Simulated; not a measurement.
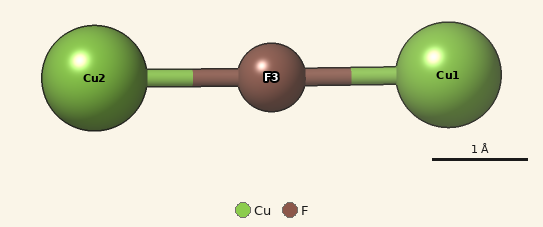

Fig. 1: The structure as given in the input (ball-and-stick view, seen on its broad side; atoms are numbered from 1 in the order of the input). Sticks mark near contacts. Bond lengths as drawn: Cu–F 1.87 Å.

# Cu₂F: one change and its effect

System: Cu₂F, charge +1, multiplicity 3.
Method of run 1: UKS PBE-D4/def2-TZVP.

The geometry: PBE-D4/def2-TZVP start. Text and figures count atoms from 1; the logs count them from 0 in places.

The input, run 1:
```yaml
crystal:
  periodic: [false, false, false]
  atoms:
    - {symbol: Cu, position_ang: [0.538358, 1.483446, -0.999335]}
    - {symbol: Cu, position_ang: [-0.544867, -1.482075, 0.997754]}
    - {symbol: F, position_ang: [0.006498, -0.001372, 0.001571]}
basis:
  gaussian: {orbitals: def2-TZVP}
total_charge: 1
magnetization: {spin_polarized: true, initial_magnetization: 2}
hamiltonian: {xc: pbe, dispersion: d4}
scf: {lower_state_search: "off"}
output: {orbitals: {seedname: orbitals}}
relax: {f_tol: 0.02, max_steps: 100}
```

Command:
```bash
dft run in.yaml --threads 4 --pin off --events-out ev --progress --plain --max-ram 3916MiB
```

Hardware: 4 threads of Arm Neoverse N1, 23 GiB of memory available, shared host.

Output (run 1):
```
Functional definition: PBE
  parameter kappa = 0.804
  parameter beta = 0.06672455060314922
  exchange = pbe_x(kappa = kappa, mu = beta*pi^2/3)
  correlation = pbe_c(beta = beta)
these checks for a lower state are left out or cut short: stability, starts, cluster_reference, orbital_swaps, neighbouring_geometries, increment
1062 factors; their error is unknown
mean field evaluation 1: about -91954.2447 eV, gradient 1.1e2 eV
mean field evaluation 2: about -91235.9975 eV, gradient 5.8e2 eV
mean field evaluation 4: about -91959.4221 eV, gradient 8.5e1 eV
mean field evaluation 8: about -91969.7624 eV, gradient 3.7e1 eV
mean field evaluation 16: about -91975.5351 eV, gradient 5.6e-2 eV
mean field -91975.47947319 eV, -3380.0365274204 hartree, gradient 2.8e-6 eV, S^2 2.000814; 0 other end points of the search recorded, 0 dependent functions left out
the calculation of the forces begins
reference -91975.47953251 eV, -3380.0365296007 hartree; 34, 32 occupied and 87, 89 virtual orbitals, 1062 factors
relax step   1: F+E_penalty+E_count = -91975.52853877 eV  Δ(F+E_penalty+E_count) = +0.000e0 eV  max|allowed force component| = 1.033e-1 eV/Å  Δτ_max = 0.0000 Å  (48 SCF iters, accepted)
these checks for a lower state are left out or cut short: stability, starts, cluster_reference, orbital_swaps, neighbouring_geometries, increment
1062 factors; their error is unknown
mean field -91975.48034043 eV, -3380.0365592912 hartree, gradient 1.6e-6 eV, S^2 2.000814; 0 other end points of the search recorded, 0 dependent functions left out
the calculation of the forces begins
reference -91975.48039979 eV, -3380.0365614725 hartree; 34, 32 occupied and 87, 89 virtual orbitals, 1062 factors
relax step   2: F+E_penalty+E_count = -91975.52935356 eV  Δ(F+E_penalty+E_count) = -8.148e-4 eV  max|allowed force component| = 6.774e-2 eV/Å  Δτ_max = 0.0038 Å  (17 SCF iters, accepted)
these checks for a lower state are left out or cut short: stability, starts, cluster_reference, orbital_swaps, neighbouring_geometries, increment
1062 factors; their error is unknown
mean field evaluation 32: about -91975.4811 eV, gradient 5.9e-2 eV
mean field -91975.48106687 eV, -3380.0365859872 hartree, gradient 1.8e-6 eV, S^2 2.000812; 0 other end points of the search recorded, 0 dependent functions left out
the calculation of the forces begins
reference -91975.48112628 eV, -3380.0365881706 hartree; 34, 32 occupied and 87, 89 virtual orbitals, 1062 factors
relax step   3: F+E_penalty+E_count = -91975.52998264 eV  Δ(F+E_penalty+E_count) = -6.291e-4 eV  max|allowed force component| = 2.315e-3 eV/Å  Δτ_max = 0.0073 Å  (26 SCF iters, accepted)
Total energy: -91975.53004205 eV, -3380.0383857920 hartree
Atom 0 at     0.542558     1.492018    -1.005008 Å, force     0.001623     0.000965    -0.000532 eV/Å
Atom 1 at    -0.547089    -1.491084     1.003921 Å, force     0.000693    -0.001580     0.001182 eV/Å
Atom 2 at     0.004519    -0.000934     0.001078 Å, force    -0.002315     0.000615    -0.000650 eV/Å
Dipole moment:    -0.003089     0.000620    -0.000725 e Å
Checks for a lower state left out: stability, starts, cluster_reference, orbital_swaps, neighbouring_geometries, increment
```

Run 2 used a changed input.

The two runs side by side:

```tsv
quantity	run 1	run 2
outcome	converged	converged
total energy (hartree)	−3380.038386	−3379.901503
HOMO (eV)	−9.95	−10.39
LUMO (eV)	−12.17	−14.42
⟨S²⟩	2.001	6.002
largest force (eV/Å)	0.002	0.009
basis functions	121	121
wall time (shared host)	6 s	23 s
```

What was changed in the input?

The change (lines with − go, lines with + come):
```diff
-magnetization: {spin_polarized: true, initial_magnetization: 2}
+magnetization: {spin_polarized: true, initial_magnetization: 4}
```

With the same method and basis, run 2 lies 85.9 kcal/mol higher. The HOMO goes from −9.95 to −10.39 eV. The LUMO goes from −12.17 to −14.42 eV. Where the LUMO lies below the HOMO, the two belong to different spins, or the levels aren't filled from the bottom. On the same kind of shared host run 2 took about 3.7 times as long.

Output, shortened to warnings, some set-up lines, iterations and results (run 2):
```
[...]
mean field evaluation 1: about -91959.0750 eV, gradient 8.1e1 eV
mean field evaluation 2: about -91837.5821 eV, gradient 2.5e2 eV
mean field evaluation 4: about -91936.6204 eV, gradient 1.0e2 eV
mean field evaluation 8: about -91970.0810 eV, gradient 1.8e1 eV
mean field evaluation 16: about -91971.5221 eV, gradient 6.1e0 eV
[... 6 lines ...]
relax step   5: F+E_penalty+E_count = -91971.78181500 eV  Δ(F+E_penalty+E_count) = -4.931e-2 eV  max|allowed force component| = 1.388e-1 eV/Å  Δτ_max = 0.1927 Å  (52 SCF …
relax step   6: F+E_penalty+E_count = -91971.79050262 eV  Δ(F+E_penalty+E_count) = -8.688e-3 eV  max|allowed force component| = 2.335e-1 eV/Å  Δτ_max = 0.1971 Å  (41 SCF …
mean field evaluation 96: about -91971.7510 eV, gradient 1.6e-2 eV
relax step   7: F+E_penalty+E_count = -91971.80190560 eV  Δ(F+E_penalty+E_count) = -1.140e-2 eV  max|allowed force component| = 1.114e-1 eV/Å  Δτ_max = 0.0613 Å  (34 SCF …
relax step   8: F+E_penalty+E_count = -91971.80521665 eV  Δ(F+E_penalty+E_count) = -3.311e-3 eV  max|allowed force component| = 6.869e-3 eV/Å  Δτ_max = 0.0304 Å  (28 SCF …
Total energy: -91971.80527619 eV, -3379.9015031714 hartree
Atom 0 at     0.307708     1.487909    -1.023921 Å, force    -0.001620    -0.006869     0.004709 eV/Å
Atom 1 at    -0.746395    -1.397987     0.919549 Å, force     0.003419     0.006690    -0.004414 eV/Å
Atom 2 at     0.438677    -0.089922     0.104362 Å, force    -0.001800     0.000179    -0.000294 eV/Å
Dipole moment:    -0.102832     0.021060    -0.024451 e Å
Checks for a lower state left out: stability, starts, cluster_reference, orbital_swaps, neighbouring_geometries, increment
```
